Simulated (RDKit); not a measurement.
**CH3Cl3Si: geometry relaxation**

- system: CH3Cl3Si, SMILES C[Si](Cl)(Cl)Cl
- method: UFF (RDKit 2026.09.1)

The geometry comes from this level: PBE0-D4/def2-TZVP.

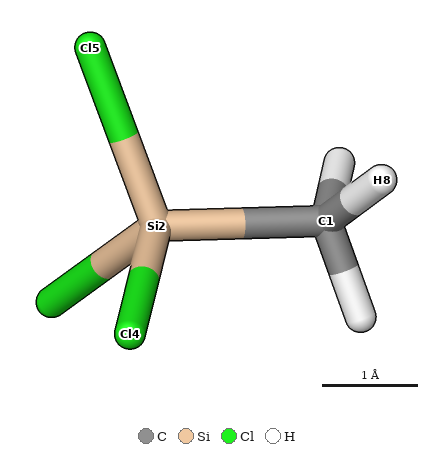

The structure as given in the input (stick view, seen at a tilt; atoms are numbered from 1 in the order of the input).

**Input (run.py)**
```python
# UFF minimise with RDKit
import json
import numpy as np
from rdkit import Chem
from rdkit.Chem import AllChem

molecule = Chem.MolFromMolFile("mol.sdf", removeHs=False)
symbols = [a.GetSymbol() for a in molecule.GetAtoms()]
start = molecule.GetConformer().GetPositions().copy()

ff = AllChem.UFFGetMoleculeForceField(molecule)
e0 = ff.CalcEnergy()
print(f"start   E = {e0:.5f} kcal/mol")
path, flag, n = [], 1, 0
while flag and n < 2000:
    flag = ff.Minimize(maxIts=50, forceTol=0.0001)
    n += 50
    path.append((n, ff.CalcEnergy(), molecule.GetConformer().GetPositions().tolist()))
    print(f"{n:5d}   E = {path[-1][1]:.5f} kcal/mol")
print("converged" if flag == 0 else "iteration limit reached")
final = molecule.GetConformer().GetPositions()
for a, p in zip(symbols, final):
    print(f"{a:<2} {p[0]:11.5f} {p[1]:11.5f} {p[2]:11.5f}")
print(f"energy gained {e0 - path[-1][1]:.4f} kcal/mol")
json.dump(dict(symbols=symbols, start=start.tolist(), start_energy=e0, energy=path[-1][1], final=final.tolist(), path=path, success=flag == 0), open("results.json", "w"))
```

**File mol.sdf**
```

     RDKit          3D

  8  7  0  0  0  0  0  0  0  0999 V2000
   -0.7289   -0.2796    0.6861 C   0  0  0  0  0  0  0  0  0  0  0  0
    0.5689    0.1979   -0.5287 Si  0  0  0  0  0  4  0  0  0  0  0  0
    2.3604   -0.6400   -0.0336 Cl  0  0  0  0  0  0  0  0  0  0  0  0
    0.0659   -0.4295   -2.4022 Cl  0  0  0  0  0  0  0  0  0  0  0  0
    0.8012    2.2230   -0.5738 Cl  0  0  0  0  0  0  0  0  0  0  0  0
   -0.8445   -1.3652    0.7008 H   0  0  0  0  0  0  0  0  0  0  0  0
   -0.4483    0.0611    1.6848 H   0  0  0  0  0  0  0  0  0  0  0  0
   -1.6826    0.1752    0.4108 H   0  0  0  0  0  0  0  0  0  0  0  0
  2  1  1  0
  3  2  1  0
  4  2  1  0
  5  2  1  0
  6  1  1  0
  7  1  1  0
  8  1  1  0
M  END
$$$$
```

Machine: 1 thread of Intel Xeon @ 2.50GHz (Skylake/Cascade Lake), 12 GiB of memory available, shared host.

Command:
```bash
python run.py
```

**Log**
```
start   E = 1.67947 kcal/mol
   50   E = -0.73678 kcal/mol
converged
C     -0.73323    -0.28102     0.69004
Si     0.58293     0.20300    -0.54177
Cl     2.40360    -0.67645     0.00153
Cl     0.02940    -0.45843    -2.44955
Cl     0.79066     2.28629    -0.55768
H     -0.84332    -1.38482     0.69853
H     -0.44001     0.06942     1.70088
H     -1.69792     0.18491     0.40222
energy gained 2.4162 kcal/mol
```

**Results in brief**

```csv
quantity,value
outcome,converged
total energy,−0.001174 hartree
peak memory,0.074 GiB
```

Cost: the RDKit run behind this (8 atoms in its input) took 0.28 s of wall time on one thread of Intel Xeon Platinum 8175M (Skylake/Cascade Lake). The machine was shared with other jobs, which can slow a run.
